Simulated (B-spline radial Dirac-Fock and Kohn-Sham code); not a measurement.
Neutral francium, N6 (4f5/2) edge at 268.0 eV. Level of theory: first Born approximation, a Dirac–Hartree–Slater potential with a Latter tail, continuum alone (no white lines); calculated with a B-spline radial code.

What should this plot look like? The generalised oscillator strength of one subshell against momentum transfer, at the energies in the key.

At 100 eV above the edge the optical limit (small q) is 10.2 keV⁻¹; the strength is flat at small q (the dipole region) and has dropped to half near q ≈ 2.8 bohr⁻¹. At 20 eV above the edge the optical limit is 0.895 keV⁻¹.

The result:

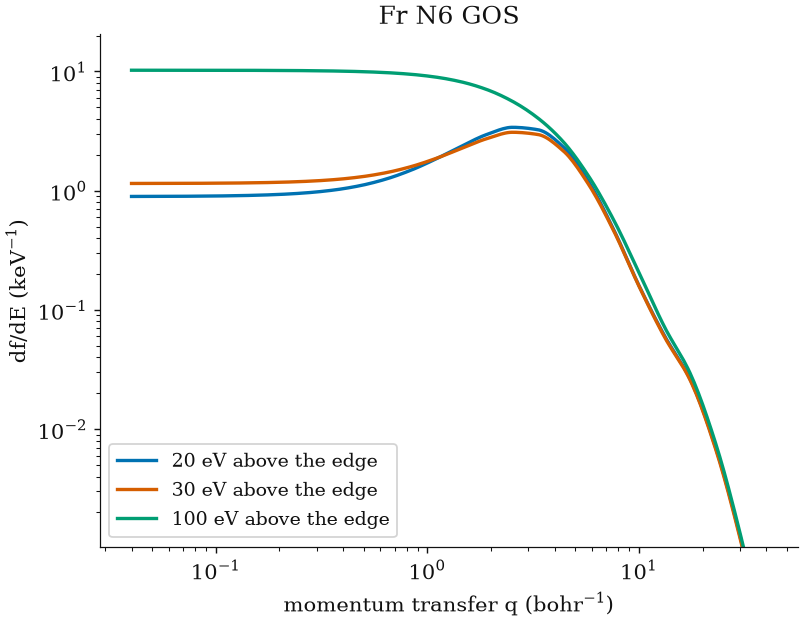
